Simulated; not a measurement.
**WGe2P4 bilayer (AB) in a perpendicular field**

What dipole does a perpendicular field induce in the WGe2P4 bilayer (AB), and does the gap follow? A positive field points along +c.

Main program and level: unnamed code; plane-wave DFT, PBE-D4, built-in PAW.

## Step 1: The starting structure

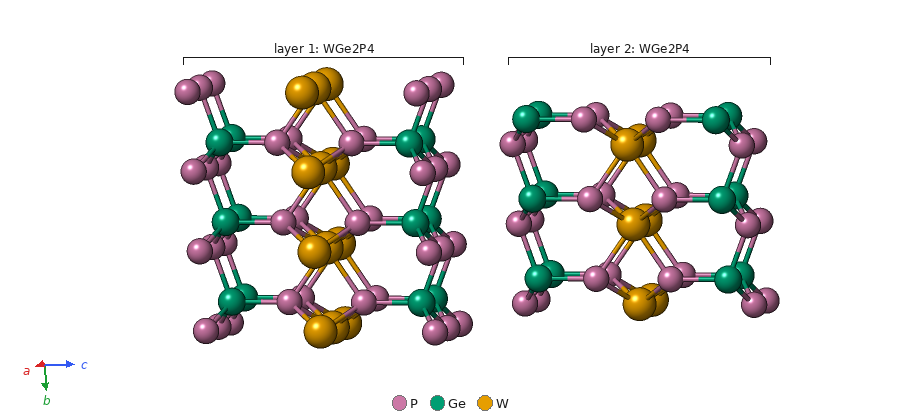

The cell as given, from the side, with the c axis across the page (phosphorus pink, germanium teal, tungsten orange). 2×3×1 cells are drawn. Bonds to atoms that aren't drawn are left out. Some periodic images of atoms are drawn too.

The cell holds 14 atoms: 8 P, 4 Ge and 2 W. Its edges and angles: a = 3.580 Å, b = 3.580 Å, c = 72.396 Å, α = 90.0°, β = 90.0°, γ = 120.0°. Regions: layer 1: WGe2P4, 7 atoms (4 P, 2 Ge and 1 W); layer 2: WGe2P4, 7 atoms (4 P, 2 Ge and 1 W). Vacuum lies along c.

## Step 2: Relaxing the slab

The starting cell is a guess, so the in-plane lattice and the atoms are relaxed first, with the slab cut off from its images along the normal.

The input, input.yaml:

```yaml
crystal:
  lattice:
    - [3.58, 0.0, 0.0]
    - [-1.79, 3.1003709455, 0.0]
    - [0.0, 0.0, 72.3964326008]
  atoms:
    - { symbol: P, position: [0.0, 0.0, 0.3570617926] }
    - { symbol: Ge, position: [0.3333333333, 0.6666666667, 0.367470721] }
    - { symbol: P, position: [0.3333333333, 0.6666666667, 0.3978589587] }
    - { symbol: W, position: [0.0, 0.0, 0.417480628] }
    - { symbol: P, position: [0.3333333333, 0.6666666667, 0.4371022974] }
    - { symbol: Ge, position: [0.3333333333, 0.6666666667, 0.4674905351] }
    - { symbol: P, position: [0.0, 0.0, 0.4778994635] }
    - { symbol: P, position: [0.3333333333, 0.6666666667, 0.5221005365] }
    - { symbol: Ge, position: [0.6666666667, 0.3333333333, 0.5325094649] }
    - { symbol: P, position: [0.6666666667, 0.3333333333, 0.5628977026] }
    - { symbol: W, position: [0.3333333333, 0.6666666667, 0.582519372] }
    - { symbol: P, position: [0.6666666667, 0.3333333333, 0.6021410413] }
    - { symbol: Ge, position: [0.6666666667, 0.3333333333, 0.632529279] }
    - { symbol: P, position: [0.3333333333, 0.6666666667, 0.6429382074] }
  periodic: [true, true, false]
kpoints:
  mp_grid: { grid: [12, 12, 1] }
hamiltonian:
  xc: pbe
  dispersion: d4
scf:
  occupations: { method: fermi_dirac, width: 0.05 }
  convergence: { dr2_threshold: 1.0e-09 }
relax:
  f_tol: 0.004
  max_steps: 90
  cell: {}
output:
  write_potential: true
  write_density: true
  volumetric_format: npy
```

Run with:

```bash
dft run input.yaml --threads 4 --pin off --max-ram 12288MiB --backend cpu --events-out ev --progress --plain --runs-dir out
```

Numbers of over 12 decimals in the logs are rounded to 6 here.

What it wrote:

```text
Warning: relax.cell: scf.convergence.dr2_threshold = 1e-9 eV is looser than the 1.48577218065e-10 eV advised for a relaxation that steers and ends on the stress (1e-10 eV for each atom of the cell: 14, times the square of relax.cell.stress_2d_tol = 0.05 N/m over 30.7 Å (the atoms' height at the walk's start and 5 Å past either face), 1.629e-2 GPa, over a crystal's default 0.05). What an SCF threshold leaves in a stress goes as its square root, and in the free energy as the threshold itself, and one threshold admits the most on a small cell: [figures from the program's tests cut] Set scf.convergence.dr2_threshold to 1.48577218065e-10 eV or tighter. [rest of the remark cut]
Engine: dft, x86_64-unknown-linux-gnu
Pseudopotentials: kind: paw
Pseudopotential: P, paw, valence charge 5, recommended cutoff 420 eV (normal), P.paw
Pseudopotential: Ge, paw, valence charge 14, recommended cutoff 420 eV (normal), Ge.paw
Pseudopotential: W, paw, valence charge 14, recommended cutoff 420 eV (normal), W.paw
Functional definition: PBE
  parameter kappa = 0.804
  parameter beta = 0.066725
  exchange = pbe_x(kappa = kappa, mu = beta*pi^2/3)
  correlation = pbe_c(beta = beta)
Crystal: 14 atoms, lattice volume = 803.552 Å³
Basis set: ecut = 420 eV, 15439 PW (Γ), exchange–correlation on 48×48×972 points (8 copies of the dense FFT grid, shifted against one another)
Bands: 76, of which v1, the nominal top of the filled ones, is band 62 counted from 1 (61 counted from 0)
Symmetry: 6 space group operations
Space group: P3m1 (ITA 156), of the structure as read, at distance tolerance 9.3e-5 Å
k-points: 19 of 144 (time reversal used)
Non-local potential: P, projectors of the file, l = 0: 2, l = 1: 2, l = 2: 2
Non-local potential: Ge, projectors of the file, l = 0: 2, l = 1: 2, l = 2: 3, l = 3: 1
Non-local potential: W, projectors of the file, l = 0: 3, l = 1: 2, l = 2: 2, l = 3: 1
PAW form: soft (Blöchl's): semilocal exchange-correlation on the pseudo side does not see the compensation charge
PAW one-centre angular grid: P, 110 points (default); XC on 64 Gauss nodes
PAW one-centre angular grid: Ge, 590 points (default); XC on 64 Gauss nodes
PAW one-centre angular grid: W, 590 points (default); XC on 64 Gauss nodes
Initial density: superposition of atomic densities (neutral atoms: chi_scale 0, normalization atom), corrected by the library's trained network
Initial wavefunctions: pseudopotential atomic-orbital guess
Functional: x = pbe(κ = 0.804, μ = 0.219515), c = pbe(β = 0.066725)
SCF iter   1: F=—  HF=-43999.710370 eV  |F-HF|=—  |Δ(HF+E_count)|=         —  Δρ=4.02e-3  dr2=1.62e0  ethr=1.77e-3  ⟨swp⟩=12.3  Hψ=9194  notcnv=0  defer=17
preconditioner: auto → LDOS  [metal: Δε(μ)=0.026 eV  Ē_g=8.233 eV  σ=0.050 eV  W_gap=0.13  n_scr=46 (ndim 8)  ℏωp=10.8 eV  f_vac=0.662  D(μ)=0.76/eV (n_scr^D=8)  β→1.0]
SCF iter   2: F=—  HF=-44005.612649 eV  |F-HF|=—  |Δ(HF+E_count)|=    5.90e0  Δρ=2.82e-2  dr2=2.04e2  ethr=1.31e-3  ⟨swp⟩=8.3  Hψ=3917  notcnv=0  defer=77  recentre
SCF iter   3: F=—  HF=-43999.633989 eV  |F-HF|=—  |Δ(HF+E_count)|=    5.98e0  Δρ=2.81e-3  dr2=8.80e-1  ethr=1.31e-3  ⟨swp⟩=6.1  Hψ=3356  notcnv=0  defer=84
SCF iter   4: F=—  HF=-43999.562109 eV  |F-HF|=—  |Δ(HF+E_count)|=   7.19e-2  Δρ=1.50e-3  dr2=1.88e-1  ethr=7.10e-4  ⟨swp⟩=3.9  Hψ=2272  notcnv=0  defer=74
SCF iter   5: F=—  HF=-43999.542557 eV  |F-HF|=—  |Δ(HF+E_count)|=   1.96e-2  Δρ=6.69e-4  dr2=1.89e-2  ethr=1.51e-4  ⟨swp⟩=3.8  Hψ=2580  notcnv=0  defer=74
SCF iter   6: F=—  HF=-43999.540235 eV  |F-HF|=—  |Δ(HF+E_count)|=   2.32e-3  Δρ=3.90e-4  dr2=1.96e-3  ethr=1.52e-5  ⟨swp⟩=2.9  Hψ=2131  notcnv=0  defer=74
SCF iter   7: F=—  HF=-43999.540393 eV  |F-HF|=—  |Δ(HF+E_count)|=   1.58e-4  Δρ=2.15e-4  dr2=1.55e-3  ethr=1.58e-6  ⟨swp⟩=2.9  Hψ=2838  notcnv=0  defer=74
SCF iter   8: F=—  HF=-43999.540203 eV  |F-HF|=—  |Δ(HF+E_count)|=   1.90e-4  Δρ=8.00e-5  dr2=2.92e-4  ethr=1.25e-6  ⟨swp⟩=2.4  Hψ=1941  notcnv=0  defer=74
SCF iter   9: F=—  HF=-43999.540179 eV  |F-HF|=—  |Δ(HF+E_count)|=   2.41e-5  Δρ=4.32e-5  dr2=1.08e-4  ethr=2.36e-7  ⟨swp⟩=3.1  Hψ=2474  notcnv=0  defer=74
SCF iter  10: F=—  HF=-43999.540189 eV  |F-HF|=—  |Δ(HF+E_count)|=   1.00e-5  Δρ=3.22e-5  dr2=6.72e-5  ethr=8.68e-8  ⟨swp⟩=2.7  Hψ=2053  notcnv=0  defer=74
SCF iter  11: F=—  HF=-43999.540061 eV  |F-HF|=—  |Δ(HF+E_count)|=   1.28e-4  Δρ=1.02e-5  dr2=1.29e-6  ethr=5.42e-8  ⟨swp⟩=2.5  Hψ=1902  notcnv=0  defer=74
SCF iter  12: F=—  HF=-43999.540439 eV  |F-HF|=—  |Δ(HF+E_count)|=   3.78e-4  Δρ=5.49e-6  dr2=4.77e-7  ethr=1.04e-9  ⟨swp⟩=3.1  Hψ=2878  notcnv=0  defer=74
SCF iter  13: F=—  HF=-43999.540439 eV  |F-HF|=—  |Δ(HF+E_count)|=   1.70e-7  Δρ=3.30e-6  dr2=3.85e-7  ethr=3.84e-10  ⟨swp⟩=3.2  Hψ=2597  notcnv=0  defer=74
SCF iter  14: F=—  HF=-43999.540439 eV  |F-HF|=—  |Δ(HF+E_count)|=   4.38e-8  Δρ=1.18e-6  dr2=1.05e-8  ethr=3.11e-10  ⟨swp⟩=2.4  Hψ=2000  notcnv=0  defer=74
SCF iter  15: F=—  HF=-43999.540439 eV  |F-HF|=—  |Δ(HF+E_count)|=   1.55e-8  Δρ=6.26e-7  dr2=4.96e-9  ethr=8.45e-12  ⟨swp⟩=3.3  Hψ=3196  notcnv=0  defer=74
SCF iter  16: F=-43999.540439 eV  HF=-43999.540439 eV  |F-HF|=3.16e-9  |Δ(HF+E_count)|=   4.02e-9  Δρ=2.27e-7  dr2=5.38e-10  ethr=1.00e-12  ⟨swp⟩=10.8  Hψ=12632  notcnv=0
SCF 1 converged in 16 iterations: F = -43999.540439 eV  dr2 = 5.38e-10
  greatest PAW one-centre occupation: 1.000 electrons in one spin orbital (limit 2), on the W atom at site 10 (counted from 0), in its partial waves of l = 0
relax step   1: F+E_penalty+E_count = -43999.54043892 eV  Δ(F+E_penalty+E_count) = +0.000e0 eV  max|allowed force component| = 3.104e0 eV/Å  Δτ_max = 0.0000 Å  P = +3.503 N/m  Ω = 803.552 Å³  fix = [c, alpha, beta]  reactions: c +0.000 N/m  (16 SCF iters, accepted)
Crystal: 14 atoms, lattice volume = 789.321 Å³
Basis set: ecut = 420 eV, 15247 PW (Γ), exchange–correlation on 48×48×972 points (8 copies of the dense FFT grid, shifted against one another)
Initial density: handed on by an earlier stage of this run
Initial wavefunctions: those handed on with the density
iter 1 solved again at ethr=3.97e-4 eV; its pass at ethr=3.10e-3 eV (dr2=4.92e-1 eV) is discarded
SCF iter   1: F=—  HF=-44001.926470 eV  |F-HF|=—  |Δ(HF+E_count)|=         —  Δρ=6.10e-3  dr2=4.82e-1  ethr=3.97e-4  ⟨swp⟩=3.7  Hψ=10197  notcnv=0  defer=3
preconditioner: auto → LDOS  [insulator: Δε(μ)=0.185 eV  Ē_g=8.242 eV  σ=0.050 eV  W_gap=0.72  n_scr=46 (ndim 8)  ℏωp=10.9 eV  f_vac=0.657  D(μ)=0.91/eV (n_scr^D=10)  ε∞_Penn≈2.7  β→1.0]
[...]
relax step   5: F+E_penalty+E_count = -44002.32069922 eV  Δ(F+E_penalty+E_count) = -1.623e-2 eV  max|allowed force component| = 4.271e-2 eV/Å  Δτ_max = 0.1247 Å  P = +0.105 N/m  Ω = 766.259 Å³  energy of the carried Pulay correction = +2.595e-3 eV  fix = [c, alpha, beta]  reactions: c +0.000 N/m  (17 SCF iters, accepted)
[...]
relax step   6: F+E_penalty+E_count = -44002.32164004 eV  Δ(F+E_penalty+E_count) = -9.408e-4 eV  max|allowed force component| = 1.110e-2 eV/Å  Δτ_max = 0.0273 Å  P = +0.036 N/m  Ω = 766.419 Å³  energy of the carried Pulay correction = +2.583e-3 eV  fix = [c, alpha, beta]  reactions: c +0.000 N/m  (14 SCF iters, accepted)
[...]
relax step   7: F+E_penalty+E_count = -44002.32168258 eV  Δ(F+E_penalty+E_count) = -4.254e-5 eV  max|allowed force component| = 6.373e-3 eV/Å  Δτ_max = 0.0085 Å  P = -0.006 N/m  Ω = 766.502 Å³  energy of the carried Pulay correction = +2.577e-3 eV  fix = [c, alpha, beta]  reactions: c -0.000 N/m  (11 SCF iters, accepted)
[...]
relax step   8: F+E_penalty+E_count = -44002.32169099 eV  Δ(F+E_penalty+E_count) = -8.409e-6 eV  max|allowed force component| = 9.342e-4 eV/Å  Δτ_max = 0.0012 Å  P = +0.001 N/m  Ω = 766.485 Å³  energy of the carried Pulay correction = +2.578e-3 eV  fix = [c, alpha, beta]  reactions: c +0.000 N/m  (8 SCF iters, accepted)
Initial wavefunctions: pseudopotential atomic-orbital guess (no wavefunctions were taken with the density)
iter 1 solved again at ethr=4.47e-7 eV; its pass at ethr=3.10e-3 eV (dr2=5.54e-4 eV) is discarded
SCF iter   1: F=—  HF=-44002.319305 eV  |F-HF|=—  |Δ(HF+E_count)|=         —  Δρ=3.19e-5  dr2=1.13e-6  ethr=4.47e-7  ⟨swp⟩=6.0  Hψ=15902  notcnv=0
SCF iter   2: F=—  HF=-44002.319609 eV  |F-HF|=—  |Δ(HF+E_count)|=   3.05e-4  Δρ=7.76e-6  dr2=3.27e-7  ethr=9.12e-10  ⟨swp⟩=4.7  Hψ=4519  notcnv=0
SCF iter   3: F=—  HF=-44002.319609 eV  |F-HF|=—  |Δ(HF+E_count)|=   2.19e-7  Δρ=4.38e-6  dr2=8.06e-7  ethr=2.63e-10  ⟨swp⟩=3.1  Hψ=3081  notcnv=0
SCF iter   4: F=—  HF=-44002.319609 eV  |F-HF|=—  |Δ(HF+E_count)|=   1.03e-7  Δρ=2.56e-6  dr2=2.95e-7  ethr=2.63e-10  ⟨swp⟩=3.3  Hψ=2920  notcnv=0
SCF iter   5: F=—  HF=-44002.319609 eV  |F-HF|=—  |Δ(HF+E_count)|=   4.85e-8  Δρ=9.57e-7  dr2=2.90e-8  ethr=2.38e-10  ⟨swp⟩=3.2  Hψ=2524  notcnv=0
SCF iter   6: F=—  HF=-44002.319609 eV  |F-HF|=—  |Δ(HF+E_count)|=   5.80e-9  Δρ=2.94e-7  dr2=3.55e-9  ethr=2.34e-11  ⟨swp⟩=2.5  Hψ=2600  notcnv=0
SCF iter   7: F=-44002.319609 eV  HF=-44002.319609 eV  |F-HF|=7.06e-10  |Δ(HF+E_count)|=   1.24e-9  Δρ=1.33e-7  dr2=4.87e-10  ethr=1.00e-12  ⟨swp⟩=14.5  Hψ=13638  notcnv=0
SCF 9 converged in 7 iterations: F = -44002.319609 eV  dr2 = 4.87e-10
relax step   9: F+E_penalty+E_count = -44002.31960911 eV  Δ(F+E_penalty+E_count) = +2.082e-3 eV  max|allowed force component| = 9.959e-4 eV/Å  Δτ_max = 0.0000 Å  P = -0.021 N/m  Ω = 766.485 Å³  fix = [c, alpha, beta]  reactions: c -0.000 N/m  stress off target by 2.11e-2 N/m on what of the cell is left free  SCF on the basis re-selected at this cell (its energy is not comparable with the rows above)  (7 SCF iters)
basis re-selected at this cell: Δ(F+E_penalty+E_count) = +2.082e-3 eV, ΔP = -0.022 N/m vs the last step (what re-selecting the basis moved, of the pressure what is left beyond the Pulay correction that the steps carried, after the strain that the cell walked since its last selection, with what the two solves' SCF thresholds leave and, on support functions, any second-order correction that the steps lacked; it is no m [...]
WARN: The output density's exchange-correlation potential varies sharply where the density is thin. Do not read a vacuum level from v_tot or v_xc, or from such a field of the output density. On a cell that repeats whose density bears no net charge and no dipole along the vacuum's axis use v_es (v_loc + v_h of the components); under efield.dipole_correction with no amplitude use v_es + v_field, which holds any externa [...]
SCF converged after 7 iterations
Free energy (F): -44002.319609 eV
Harris-Foulkes:  -44002.319609 eV  (|F-HF|=7.06e-10)
Internal energy: -44002.318503 eV  (E = F + TS)
E sigma→0 (E₀):  -44002.319056 eV
Entropy (-TS):   -0.001107 eV (-0.079 meV/atom)
Fermi energy:    -4.847444 eV
--- Per-component energies (eV) ---
  E_band       = -2754.218251
  E_kinetic    = 1914.708163
  E_local      = -1322778.024484  (includes V_loc(G=0)·N_el)
  E_nonlocal   = 1952.778502
  E_hartree    = 659475.249838
  E_xc         = -1330.078516
  E_vxc        = -1224.921905  (∫ρ·V_xc dr)
  E_paw        = -29763.734852  (= ΣΔE_a)
  E_vpaw       = -1569.246278  (= ΣTr[D̂ρ^β])
  E_aug_tail   = 0.001126  (compensation charges beyond the density's cutoff)
  E_ewald      = 646532.344241
  E_disp       = -5.562521  (pairwise vdW)
  E_smearing   = -0.001107  (= −TS)
  E_closure    = 0.000000  (closes the sum)
  Σ components = -44002.319609   (vs F -44002.319609, Δ=0.00e0)
--- Forces (eV/Å), atoms counted from 1 ---
  atom   1  P      0.00000000    -0.00000000     0.00005917
  atom   2  Ge    -0.00000000    -0.00000000     0.00004029
  atom   3  P      0.00000000    -0.00000000    -0.00036420
  atom   4  W     -0.00000000    -0.00000000    -0.00011498
  atom   5  P      0.00000000    -0.00000000     0.00064665
  atom   6  Ge     0.00000000    -0.00000000    -0.00099566
  atom   7  P      0.00000000    -0.00000000     0.00069324
  atom   8  P      0.00000000    -0.00000000     0.00035555
  atom   9  Ge    -0.00000000     0.00000000    -0.00009900
  atom  10  P      0.00000000    -0.00000000    -0.00096544
  atom  11  W      0.00000000    -0.00000000     0.00046855
  atom  12  P      0.00000000    -0.00000000     0.00039650
  atom  13  Ge    -0.00000000    -0.00000000    -0.00005945
  atom  14  P      0.00000000    -0.00000000    -0.00005834
  max |Σ_I F_I| component: 2.88e-6 eV/Å
--- 2D stress c σ (N/m, compression-positive) ---
       -0.021075      -0.000000      -0.000000
       -0.000000      -0.021075      -0.000000
       -0.000000      -0.000000      -0.000000
  P = ½ c Tr σ = -0.0211 N/m
--- Band table (eV; the first three rows and the last of 19) ---
  k-point 0: bands = [... 58 lower, -5.6648, -5.6648, -5.5721, -4.9558, -2.5218, -2.5218, -2.4550, -2.4550, ... 10 higher]
  k-point 1: bands = [... 58 lower, -5.9043, -5.8625, -5.5257, -5.0624, -2.7496, -2.6868, -2.5846, -2.4379, ... 10 higher]
  k-point 2: bands = [... 58 lower, -6.3041, -6.0184, -5.6822, -5.4442, -3.2327, -3.0976, -3.0409, -2.7613, ... 10 higher]
  k-point 18: bands = [... 58 lower, -6.4702, -6.4094, -5.4104, -5.3386, -4.7114, -4.6539, -4.1643, -4.0474, ... 10 higher]
  the weakly bound empty levels are not read free of the cell's end (no_gap_told)
--- Relaxed structure (8 steps of the walk, 8 accepted, 1 SCFs on fresh bases) ---
  F+E_penalty+E_count = -44002.31960911 eV   max|allowed force component| = 9.959e-4 eV/Å   (the final SCF, on the basis selected at the relaxed cell)
  cell:  # Å, volume = 766.4846 Å³
    - [3.496454, 0, 0]
    - [-1.748227, 3.028018, 0]
    - [0, 0, 72.3964326008]
  atoms:
    - { symbol: P, position: [3.7919096049512484e-17, -9.505482580071987e-18, 0.346936] }
    - { symbol: Ge, position: [0.333333, 0.666667, 0.362249] }
    - { symbol: P, position: [0.333333, 0.666667, 0.394279] }
    - { symbol: W, position: [4.059822233181413e-17, -4.147230015468693e-18, 0.413555] }
    - { symbol: P, position: [0.333333, 0.666667, 0.432837] }
    - { symbol: Ge, position: [0.333333, 0.666667, 0.464853] }
    - { symbol: P, position: [4.328076949760687e-17, 1.2178643161167883e-18, 0.480183] }
    - { symbol: P, position: [0.333333, 0.666667, 0.519854] }
    - { symbol: Ge, position: [0.666667, 0.333333, 0.535136] }
    - { symbol: P, position: [0.666667, 0.333333, 0.567165] }
    - { symbol: W, position: [0.333333, 0.666667, 0.586438] }
    - { symbol: P, position: [0.666667, 0.333333, 0.605714] }
    - { symbol: Ge, position: [0.666667, 0.333333, 0.637744] }
    - { symbol: P, position: [0.333333, 0.666667, 0.653058] }
```

Wall time 7.7 min (4 threads of Intel Xeon Platinum 8488C (Sapphire Rapids), shared host); peak memory 2.1 GiB; 29 min of CPU time.

The steps of the relaxation:

```csv
step,energy less that of the first step (eV),largest force component (eV/Å),volume (Å³)
1,0.0000,3.1037,803.55
2,-2.2709,1.1585,789.32
3,-2.6849,0.3158,772.54
4,-2.7640,0.0979,769.89
5,-2.7803,0.0427,766.26
6,-2.7812,0.0111,766.42
7,-2.7812,0.0064,766.50
8,-2.7813,0.0009,766.48
9*,-2.7792,0.0010,766.48
```

Relaxation steps marked * repeat the geometry before them on a plane-wave basis chosen anew for their cell, so energy and pressure can jump there.

Forces are held to the 6 operations that the run works with; a distortion that breaks them can't arise in this run.

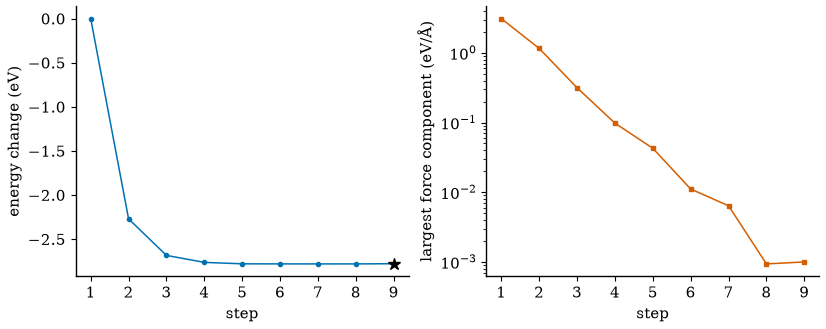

Energy and largest force along the relaxation. Stars mark steps on a basis chosen anew.

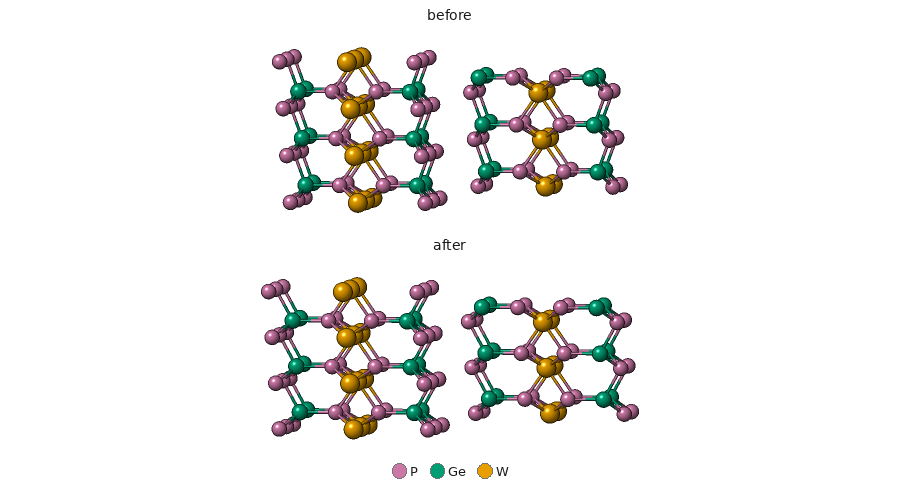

The structure before and after the relaxation, drawn at the same scale. Bonds to atoms that aren't drawn are left out.

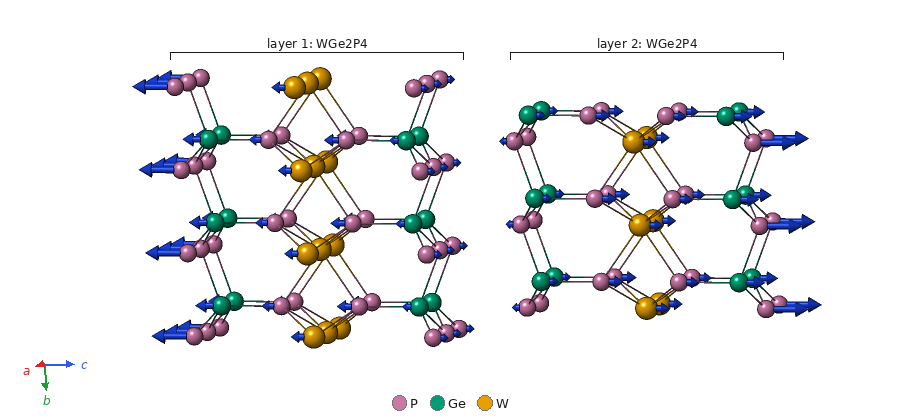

Displacements in the relaxation, exaggerated, measured against the changing cell; the longest in the cell stands for 0.73 Å. Bonds to atoms that aren't drawn are left out. 2×3×1 cells are drawn. Some periodic images of atoms are drawn too.

```csv
cell as run,before,after,change
a (Å),3.580,3.496,-2.3 %
b (Å),3.580,3.496,-2.3 %
```

The atoms that moved most (Å, along periodic axes as changes of fractional coordinates times the final cell, across vacuum about the mean position):

```csv
atom,dx,dy,dz,length
P1,0.000,0.000,-0.733,0.733
P14,0.000,0.000,0.733,0.733
Ge2,0.000,0.000,-0.378,0.378
Ge13,0.000,0.000,0.378,0.378
P10,0.000,0.000,0.309,0.309
P5,0.000,0.000,-0.309,0.309
W4,0.000,0.000,-0.284,0.284
W11,0.000,0.000,0.284,0.284
```

This step gave:

* energy at zero smearing: -44002.3191 eV

The lattice constant a goes from 3.580 to 3.496 Å.

[end of part 1 of 3]

[Logs are printed without paths, hosts, clocks, repeated set-up lines and the standing remarks that a program may print on its own settings, such as how far it seeks lower states.]

[Hosts, paths, dates, database ids (printed as entryN), source tags and the programs' standing remarks are cut or masked in the printed files.]

[Maps of the electrostatic potential energy from the program leave out the sawtooth potential of an applied field or a dipole correction, so their vacuum need not be flat; planar profiles and work functions include it.]
